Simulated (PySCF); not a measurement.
C7H7F: NMR shielding calculation

System: C7H7F (2-fluorotoluene), SMILES Cc1ccccc1F.
Method: GIAO PBE0/pcSseg-1 NMR shielding, non-relativistic, gas phase (PySCF 2.14.0).

The geometry comes from this level: GFN2-xTB, MD frame at 625 fs, 200 K. It belongs to a series of runs on one base structure; here: MD frame at 625 fs, 200 K. Figures and captions count atoms from 1; the log counts them from 0 in places.

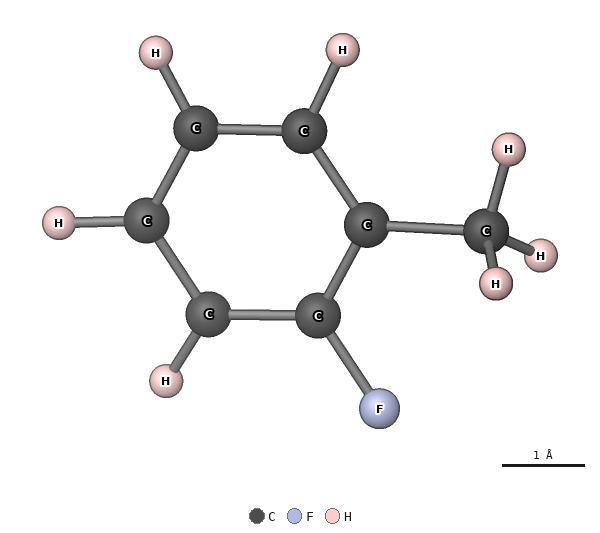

Figure 1. The structure as given in the input (ball-and-stick view, seen at a tilt). Bond lengths as drawn: C–C 1.34 to 1.54 Å, C–F 1.37 Å and C–H 1.06 to 1.14 Å.

## Input file
```
{"job": {"kind": "nmr", "xc": "PBE0", "basis": "pcSseg-1", "pop": false}, "charge": 0, "multiplicity": 1}
C      1.660400     0.738600    -0.131600
C      0.189400     0.294400    -0.054600
C     -0.872000     1.178300    -0.146500
C     -2.140400     0.852400     0.134600
C     -2.435100    -0.472500     0.363100
C     -1.420000    -1.440100     0.314300
C     -0.098600    -1.005300     0.180200
F      0.940600    -1.899700     0.248700
H      2.183100     0.627700     0.816100
H      1.640600     1.778300    -0.397000
H      2.194900     0.242100    -0.917000
H     -0.707300     2.259500    -0.458100
H     -2.876600     1.604900     0.041200
H     -3.454900    -0.810500     0.568300
H     -1.755200    -2.520900     0.317600
```

The first line tells a small driver script what to run in PySCF; the rest is the geometry in Å.

Hardware: 1 CPU thread, shared host.

Command:
```bash
OMP_NUM_THREADS=1 python <driver script> task.json out
```

## Output
```
coarse grid: 13032 points
cycle   1  E = -370.2119155248  dE =  1.344e+00  |g| = 5.210e-01  |ddm| = 3.748e+00
cycle   2  E = -370.1808528827  dE =  3.106e-02  |g| = 6.748e-01  |ddm| = 1.108e+00
cycle   3  E = -370.2672874870  dE = -8.643e-02  |g| = 1.022e-01  |ddm| = 6.368e-01
cycle   4  E = -370.2697330980  dE = -2.446e-03  |g| = 3.700e-02  |ddm| = 1.407e-01
cycle   5  E = -370.2700770983  dE = -3.440e-04  |g| = 1.089e-02  |ddm| = 4.413e-02
cycle   6  E = -370.2701018616  dE = -2.476e-05  |g| = 2.996e-03  |ddm| = 1.253e-02
cycle   7  E = -370.2701038894  dE = -2.028e-06  |g| = 6.649e-04  |ddm| = 3.625e-03
final grid: 127664 points
cycle   8  E = -370.3245347274  dE = -3.565e-05  |g| = 8.459e-03  |ddm| = 4.597e-02
cycle   9  E = -370.3245255115  dE =  9.216e-06  |g| = 1.139e-02  |ddm| = 2.019e-02
cycle  10  E = -370.3245514928  dE = -2.598e-05  |g| = 1.399e-03  |ddm| = 1.215e-02
cycle  11  E = -370.3245518306  dE = -3.378e-07  |g| = 1.834e-04  |ddm| = 1.477e-03
cycle  12  E = -370.3245518364  dE = -5.785e-09  |g| = 3.932e-05  |ddm| = 1.954e-04
cycle  13  E = -370.3245518366  dE = -2.123e-10  |g| = 2.588e-05  |ddm| = 5.806e-05
```

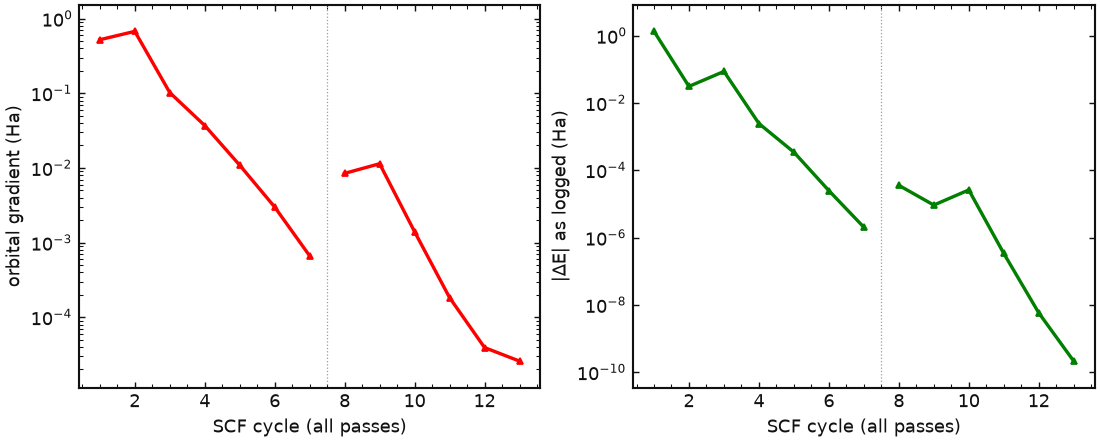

Figure 2. Convergence of the self-consistent field: orbital gradient and size of the energy change against the SCF cycle. The dotted line marks the change from a coarse to the final integration grid. The first 7 cycles use a coarse grid, the final grid takes over at cycle 8, and the field converges after 13 cycles in all.

```
converged SCF energy = -370.3245518366

GIAO shielding tensors (ppm)
atom      isotropic    diamagn.    paramagn.     s11        s22        s33       span
  0 C      168.344     244.004     -75.660    155.069    161.215    188.749     33.680
  1 C       61.804     262.719    -200.916    -15.326     32.593    168.144    183.470
  2 C       51.495     252.797    -201.302    -46.390     48.798    152.077    198.467
  3 C       62.255     254.371    -192.116    -46.778     53.136    180.408    227.186
  4 C       49.243     255.582    -206.339    -57.914     35.294    170.348    228.262
  5 C       60.627     256.714    -196.087    -25.496     44.743    162.635    188.131
  6 C       15.782     246.473    -230.691    -64.092     32.606     78.832    142.924
  7 F      285.050     476.666    -191.616    201.858    295.819    357.473    155.616
  8 H       29.321      28.390       0.931     24.935     27.201     35.827     10.892
  9 H       30.171      30.403      -0.232     24.787     29.702     36.024     11.238
 10 H       29.408      29.082       0.326     24.640     28.117     35.467     10.827
 11 H       23.748      30.735      -6.987     19.085     24.889     27.270      8.185
 12 H       24.779      31.032      -6.253     21.362     25.301     27.673      6.311
 13 H       24.028      29.129      -5.100     20.598     24.838     26.650      6.052
 14 H       23.574      28.520      -4.946     19.682     24.970     26.069      6.387
```

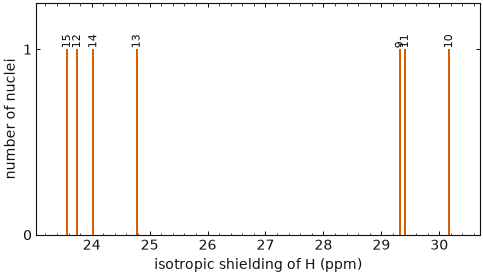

Figure 3. Isotropic shieldings of the hydrogen nuclei in this fixed geometry, labelled by atom number; shielding grows to the right, so chemical shift grows to the left. The least shielded is H15 (23.6 ppm), the most shielded H10 (30.2 ppm).

## Summary

| quantity | value |
| --- | --- |
| outcome | converged |
| total energy | −370.324552 hartree |
| HOMO | −7.28 eV |
| LUMO | −0.44 eV |
| dipole moment | 1.51 D |
| isotropic shielding, C | 15.8 to 168.3 ppm |
| isotropic shielding, F | 285.1 ppm |
| isotropic shielding, H | 23.6 to 30.2 ppm |
| wall time | 50 s |
| peak memory | 0.79 GiB |

Hardware: one thread of Intel Xeon at 2.5 GHz. The machine was shared with other jobs.
